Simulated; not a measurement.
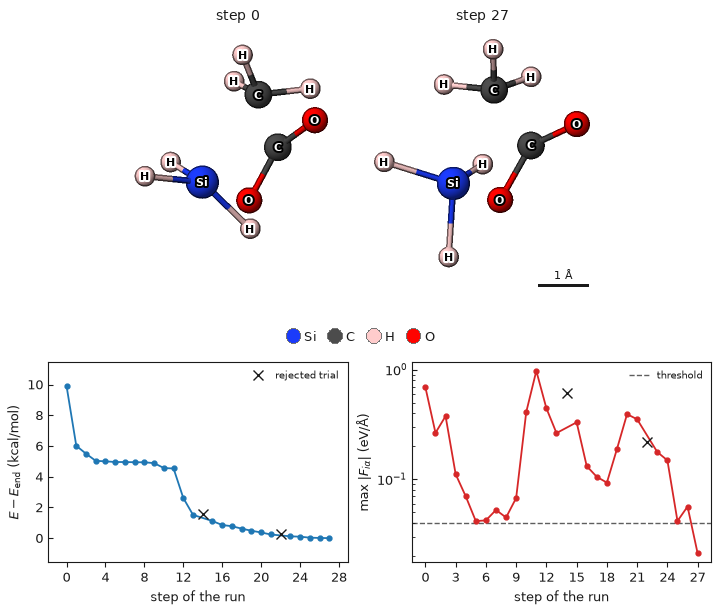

First and last geometry of a constrained relaxation of C$_{2}$H$_{6}$O$_{2}$Si, with the history of the run. A ball-and-stick model, seen from a free direction.

The reaction that was planned forms Si1–O6, C2–C7 and breaks Si1–C2 (atoms numbered from 1 in input order).

Level of theory: RKS PBE0-D4/def2-SVP.

Input file:
```yaml
crystal:
  periodic: [false, false, false]
  atoms:
    - {symbol: Si, position_ang: [-0.830000, -0.349000, -0.931800]}
    - {symbol: C, position_ang: [0.558900, -0.420700, 0.699200]}
    - {symbol: H, position_ang: [-1.101700, -1.814600, -1.080600]}
    - {symbol: H, position_ang: [0.008500, -0.163300, -2.109300]}
    - {symbol: H, position_ang: [-2.091100, 0.043000, -0.315500]}
    - {symbol: O, position_ang: [-0.344900, 1.568900, -0.583700]}
    - {symbol: C, position_ang: [0.420900, 1.339400, 0.344500]}
    - {symbol: O, position_ang: [1.104300, 1.950700, 1.083900]}
    - {symbol: H, position_ang: [0.345800, -1.487800, 0.561200]}
    - {symbol: H, position_ang: [1.643500, -0.395000, 0.587700]}
    - {symbol: H, position_ang: [0.285800, -0.271400, 1.744300]}
basis:
  gaussian: {orbitals: def2-SVP}
hamiltonian: {xc: pbe0, dispersion: d4}
relax: {f_tol: 0.04, max_steps: 150, escape_saddle: false, constraints: [{distance: [0, 5]}, {distance: [1, 6]}, {distance: [0, 1]}]}
```

Run as
```bash
dft run in.yaml --threads 4 --pin off --events-out ev --progress --plain --max-ram 9574MiB
```

Did the run converge, and what did it change?

Answer. It converged. Over 25 accepted moves (27 points after the start) the energy falls by 9.90 kcal/mol. Largest force component left free by the constraints: 0.69 eV/Å at the start, 0.021 eV/Å at the end. The line search rejected the trial steps at points 14, 22 of the run, counted from 0. H3 moves most after the best rigid fit: 1.38 Å. By element the largest moves are H 1.38 Å, O 0.43 Å, C 0.24 Å, Si 0.15 Å. Among the contacts that change: Si1–H9 2.215 → 2.020 Å, Si1–H5 1.457 → 1.502 Å, O6–C7 1.225 → 1.268 Å, Si1–H4 1.457 → 1.487 Å. Bond angles that change, for instance: H4–Si1–H5 143.6° → 104.3°, H3–Si1–H4 98.6° → 116.4°, H9–C2–H11 101.8° → 110.4°.

A run of the PBE0-D4/def2-SVP calculation behind this (11 atoms in its input) needed 47 s on 4 threads of Arm Neoverse V1. The host was shared with other jobs. The program was a development build.
